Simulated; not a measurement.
# Gaps of armchair boron arsenide nanoribbons against width

Does the gap fall smoothly with the number N of dimer lines, or in families?

How it was computed: unnamed code, plane waves with PAW datasets, Fermi-Dirac smearing of 0.05 eV, hydrogen on the edges, 7 Å of vacuum, atoms and period relaxed under PBE; other functionals at the PBE geometry, HSE06 on a thin mesh without a band path.

The runs side by side:

```tsv
N	family	period (Å)	gap PBE (eV)	r2SCAN	HSE06
3	3p	5.91	1.37	1.61	1.91
4	3p+1	5.89	1.62	1.84	2.14
5	3p+2	5.89	0.92	-	-
6	3p	5.88	1.05	-	-
7	3p+1	5.87	1.24	-	-
8	3p+2	5.87	0.86	-	-
9	3p	5.87	0.94	-	-
10	3p+1	5.87	1.05	-	-
```

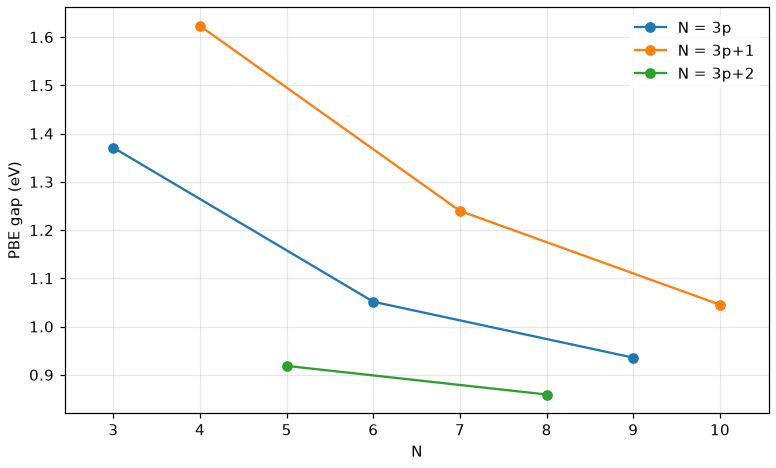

PBE gap against N, by family.

**Reading.** The PBE gap runs from 0.86 eV (N = 8) to 1.62 eV (N = 4). In the family 3p it goes from 1.37 eV at N = 3 to 0.94 eV at N = 9. In the family 3p+1 it goes from 1.62 eV at N = 4 to 1.05 eV at N = 10. In the family 3p+2 it goes from 0.92 eV at N = 5 to 0.86 eV at N = 8. The two unlike sites open a gap in the parent sheet, so no family closes; the order 3p+1 > 3p > 3p+2 of graphene ribbons shows in 2 of 2 complete triples. HSE06 widens the gap by a factor of 1.32 to 1.39.

Caveats: These are Kohn-Sham gaps of free ribbons; quasiparticle gaps are larger as a rule. No spin and no spin-orbit coupling. Runs on some systems are kept out of this data set and are not in the table, so it may lack members of the series.

Wall times in the study that this comes from, which may hold more runs than are used here, on shared hosts:

| run | level | formula | atoms | k-mesh | cutoff | hardware | runs | wall time |
| --- | --- | --- | --- | --- | --- | --- | --- | --- |
| cell relaxation | PBE | B3As3H4 | 10 | 1×1×14 | 420 eV | 8 threads of AMD EPYC 9R45 (Zen 5) | 1 | 3.4 s |
| SCF, transmission, bands and DOS | PBE | B3As3H4 | 10 | 1×1×14 | 420 eV | 8 threads of AMD EPYC 9R45 (Zen 5) | 1 | 32 s |
| SCF and bands | r2SCAN | B3As3H4 | 10 | 1×1×11 | 500 eV | 8 threads of AMD EPYC 9R45 (Zen 5) | 1 | 5 s |
| SCF | HSE06 | B3As3H4 | 10 | 1×1×6 | 420 eV | 8 threads of AMD EPYC 9R45 (Zen 5) | 1 | 10 s |
| cell relaxation | PBE | BAsH | 12 | 1×1×14 | 420 eV | 8 threads of Intel Xeon Platinum 8488C (Sapphire Rapids) | 1 | 9.7 s |
| SCF, transmission, bands and DOS | PBE | BAsH | 12 | 1×1×14 | 420 eV | 8 threads of Intel Xeon Platinum 8488C (Sapphire Rapids) | 1 | 2 min |
| SCF and bands | r2SCAN | BAsH | 12 | 1×1×11 | 500 eV | 8 threads of Intel Xeon Platinum 8488C (Sapphire Rapids) | 1 | 14 s |
| SCF | HSE06 | BAsH | 12 | 1×1×6 | 420 eV | 8 threads of Intel Xeon Platinum 8488C (Sapphire Rapids) | 1 | 23 s |
| cell relaxation | PBE | various | 14 to 24 | 1×1×14 | 420 eV | 4 threads of Arm Neoverse V1 | 4 | 36 s to 2 min each |
| SCF, bands and DOS | PBE | various | 14 to 24 | 1×1×14 | 420 eV | 4 threads of Arm Neoverse V1 | 4 | 68 s to 5.3 min each |
| cell relaxation | PBE | B3As3H2 | 16 | 1×1×14 | 420 eV | 4 threads of Intel Xeon Platinum 8559C (Emerald Rapids) | 1 | 23 s |
| SCF, bands and DOS | PBE | B3As3H2 | 16 | 1×1×14 | 420 eV | 4 threads of Intel Xeon Platinum 8559C (Emerald Rapids) | 1 | 39 s |
| cell relaxation | PBE | B7As7H4 | 18 | 1×1×14 | 420 eV | 4 threads of Arm Neoverse V2 | 1 | 48 s |
| SCF, bands and DOS | PBE | B7As7H4 | 18 | 1×1×14 | 420 eV | 4 threads of Arm Neoverse V2 | 1 | 1.8 min |

[Logs are printed without paths, hosts, clocks, repeated set-up lines and the standing remarks that a program may print on its own settings, such as how far it seeks lower states.]
